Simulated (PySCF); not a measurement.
## NMR shielding calculation of C3H10GeSi

- system: C3H10GeSi, SMILES C=[C](C)[GeH2][SiH3]
- method: GIAO X3LYP/pcSseg-1 NMR shielding, non-relativistic, gas phase (PySCF 2.14.0)

The geometry comes from this level: GFN2-xTB. It belongs to a series of runs on one base structure; here: X3LYP/pcSseg-1; grid level 4. Figures and captions count atoms from 1; the log counts them from 0 in places.

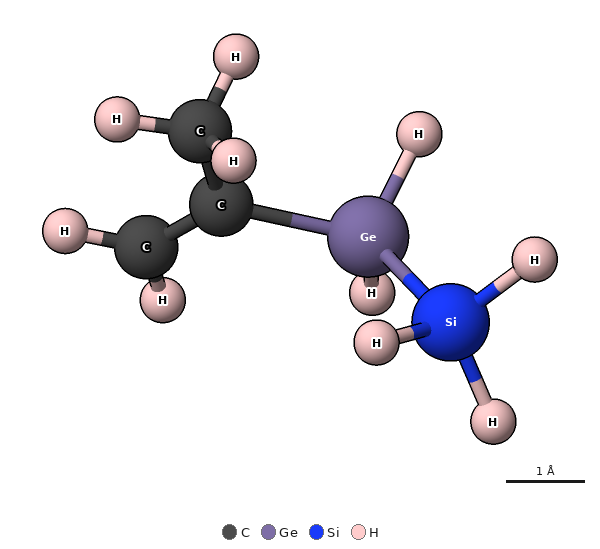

*The structure as given in the input (ball-and-stick view, seen at a tilt). Sticks mark near contacts.*

Bond lengths as drawn: C–C 1.32 to 1.50 Å, C–Ge 1.97 Å, C–H 1.08 to 1.09 Å, Ge–H 1.51 to 1.52 Å, Ge–Si 2.34 Å and H–Si 1.46 to 1.47 Å.

## Input
```
{"job": {"kind": "nmr", "xc": "X3LYP", "basis": "pcSseg-1", "pop": true, "grid": 4}, "charge": 0, "multiplicity": 1}
C     -1.846339    -0.921176     0.647427
C     -1.061585    -0.248128    -0.179385
C     -1.452658     1.080887    -0.744366
Ge     0.715094    -0.908943    -0.705324
Si     2.502261     0.415204     0.030332
H     -2.815790    -0.555398     0.955983
H     -1.549070    -1.876991     1.049939
H     -0.709420     1.834609    -0.479447
H     -2.426420     1.403554    -0.380194
H     -1.485431     1.023235    -1.832844
H      0.678561    -1.032396    -2.215523
H      0.772788    -2.353068    -0.263131
H      3.426808    -0.357841     0.858163
H      3.245028     0.970011    -1.101492
H      2.001759     1.534431     0.832296
```

The first line tells a small driver script what to run in PySCF; the rest is the geometry in Å.

Machine: 1 CPU thread, shared host.

Launched with:
```bash
OMP_NUM_THREADS=1 python <driver script> task.json out
```

## Output
```
coarse grid: 54088 points
cycle   1  E = -2486.3432027328  dE = -4.652e-01  |g| = 9.494e-01  |ddm| = 3.501e+00
cycle   2  E = -2486.2989177619  dE =  4.428e-02  |g| = 1.012e+00  |ddm| = 1.069e+00
cycle   3  E = -2486.4207984350  dE = -1.219e-01  |g| = 1.005e-01  |ddm| = 7.450e-01
cycle   4  E = -2486.4227632296  dE = -1.965e-03  |g| = 3.424e-02  |ddm| = 1.268e-01
cycle   5  E = -2486.4230427321  dE = -2.795e-04  |g| = 1.100e-02  |ddm| = 3.587e-02
cycle   6  E = -2486.4230714897  dE = -2.876e-05  |g| = 3.333e-03  |ddm| = 1.259e-02
cycle   7  E = -2486.4230742556  dE = -2.766e-06  |g| = 7.395e-04  |ddm| = 3.223e-03
final grid: 302008 points
cycle   8  E = -2486.4230788002  dE =  4.610e-08  |g| = 9.741e-04  |ddm| = 2.401e-03
cycle   9  E = -2486.4230784989  dE =  3.013e-07  |g| = 1.503e-03  |ddm| = 2.146e-03
cycle  10  E = -2486.4230790219  dE = -5.230e-07  |g| = 2.102e-04  |ddm| = 1.241e-03
cycle  11  E = -2486.4230790338  dE = -1.184e-08  |g| = 3.035e-05  |ddm| = 2.236e-04
cycle  12  E = -2486.4230790339  dE = -1.628e-10  |g| = 1.580e-06  |ddm| = 2.924e-05
```

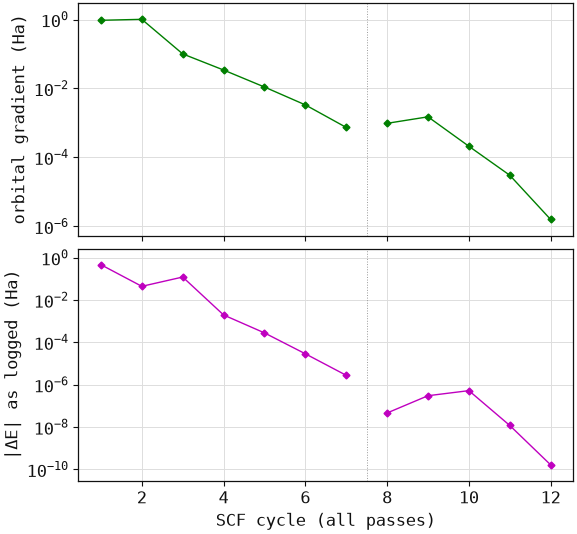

*Convergence of the self-consistent field: orbital gradient and size of the energy change against the SCF cycle. The dotted line marks the change from a coarse to the final integration grid.*

The first 7 cycles use a coarse grid, the final grid takes over at cycle 8, and the field converges after 12 cycles in all.

```
converged SCF energy = -2486.4230790339

GIAO shielding tensors (ppm)
atom      isotropic    diamagn.    paramagn.     s11        s22        s33       span
  0 C       50.843     252.765    -201.922    -59.620     78.399    133.749    193.370
  1 C       26.258     263.619    -237.361    -86.110      5.264    159.619    245.730
  2 C      153.059     246.765     -93.706    136.291    140.901    181.984     45.692
  3 Ge    1544.966    2757.281   -1212.315   1428.030   1519.764   1687.104    259.074
  4 Si     449.429     879.767    -430.337    437.749    445.649    464.890     27.141
  5 H       25.925      31.082      -5.157     22.645     25.180     29.950      7.305
  6 H       26.356      32.511      -6.155     23.101     24.003     31.964      8.863
  7 H       29.704      31.361      -1.657     24.970     30.271     33.871      8.901
  8 H       29.797      30.171      -0.374     26.245     27.838     35.307      9.063
  9 H       29.685      29.738      -0.053     25.619     28.752     34.685      9.066
 10 H       27.797      30.422      -2.625     21.717     22.888     38.786     17.069
 11 H       27.926      31.033      -3.107     21.384     23.248     39.146     17.762
 12 H       28.302      28.625      -0.323     24.456     26.029     34.421      9.965
 13 H       28.260      28.562      -0.302     24.544     25.949     34.286      9.742
 14 H       28.342      29.277      -0.935     24.404     27.096     33.527      9.123
```

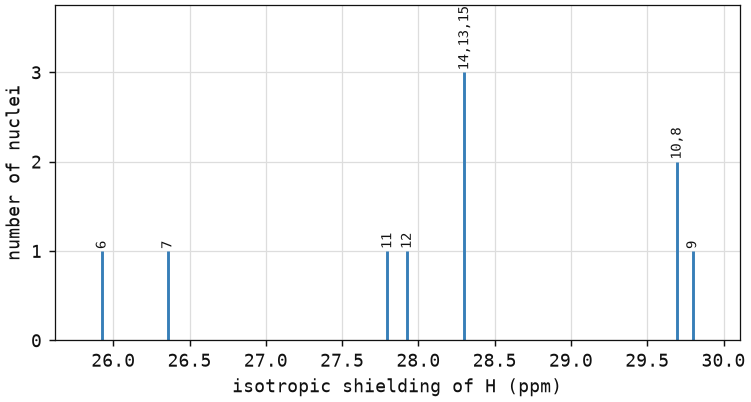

*Isotropic shieldings of the hydrogen nuclei in this fixed geometry, labelled by atom number; shielding grows to the right, so chemical shift grows to the left.*

The least shielded is H6 (25.9 ppm), the most shielded H9 (29.8 ppm).

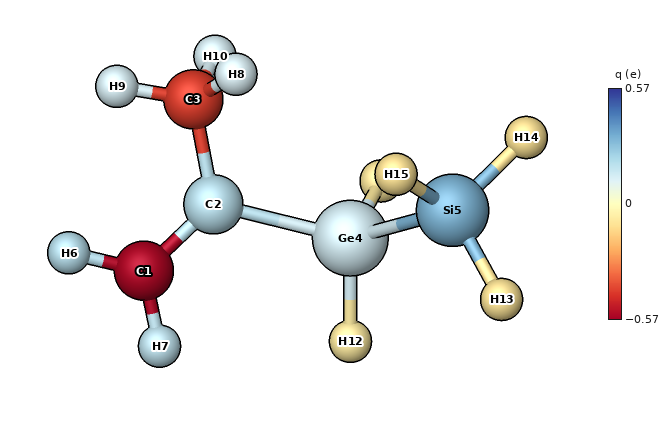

*ESP-fitted charges, as the colour of each atom (ball-and-stick view, seen at a tilt; atoms are numbered from 1 in the order of the input).*

By element: C −0.54 to +0.19, Ge +0.14, Si +0.32 and H −0.10 to +0.20 e.

## Results in brief

```tsv
quantity	value
outcome	converged
total energy	−2486.423079 hartree
HOMO	−7.21 eV
LUMO	−0.19 eV
dipole moment	0.56 D
isotropic shielding, C	26.3 to 153.1 ppm
isotropic shielding, Ge	1545.0 ppm
isotropic shielding, Si	449.4 ppm
isotropic shielding, H	25.9 to 29.8 ppm
wall time	36 s
peak memory	0.88 GiB
```

Settings chosen away from the usual ones: X3LYP/pcSseg-1; grid level 4. Spin–orbit coupling is left out, which matters for the heavy atoms.

Hardware used: one thread of Arm Neoverse V1. The machine was shared with other jobs.
